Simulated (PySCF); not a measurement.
## Electronic structure of AtPb (doublet) in real space

```xyz
2

At    0.0000    0.0000   -1.4470
Pb    0.0000    0.0000    1.4610
```

Core potentials replace the inner electrons of At and Pb.

Level of theory: PBE0/cc-pVDZ(-PP), non-relativistic Hamiltonian with scalar-relativistic core potentials where named, at a bond length of 2.908 Å in PySCF.

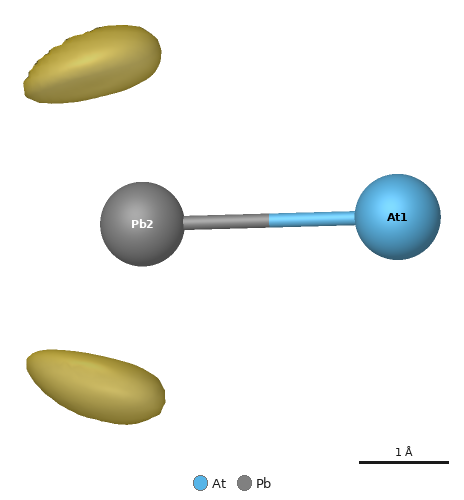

Figure 1. Isosurface of the electron localisation function at 0.85 (yellow), seen from one side. Core shells and regions of very low density are left out.

**Identify the bonds, lone pairs and shells in this picture.**

The surface consists of two lobes on Pb, pointing away from the bonds (non-bonding electrons). Along the contacts the grid gives the following. At–Pb (2.91 Å): the ELF peaks at about 0.55 in the valence shell of At, 1.2 Å from its nucleus, and drops to about 0.20 between the two atoms.

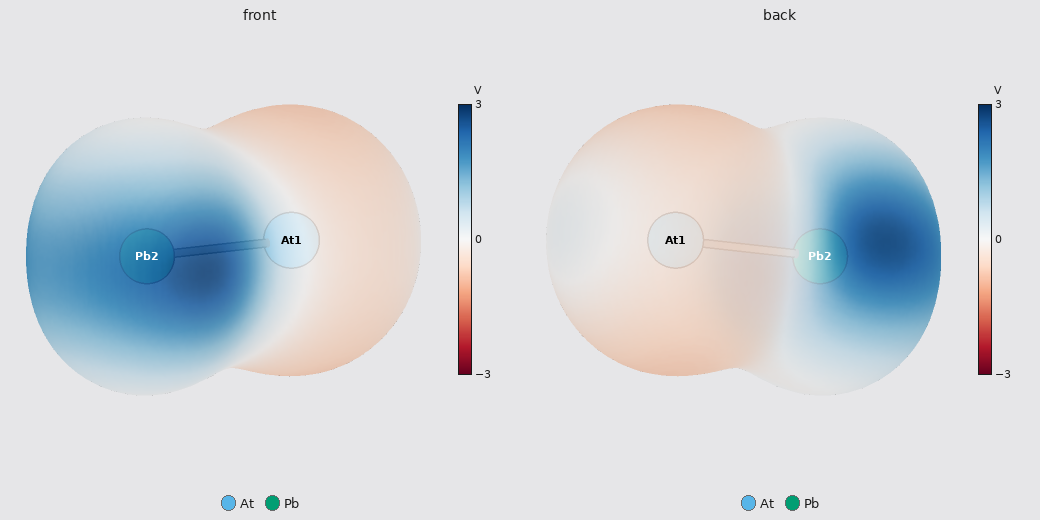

Figure 2. The electrostatic potential painted on the density surface at 0.002 e/bohr³, seen from the front and from behind; the colour scale runs from red (negative) to blue (positive).

**Which sites attract a positive test charge, and which a negative one?**

A positive charge is drawn to the negative regions and a negative charge to the positive ones. The most negative region (about −0.7 V, or −16 kcal/mol for a unit charge) lies over At1, the most positive (about +2.7 V, or +62 kcal/mol for a unit charge) over Pb2.
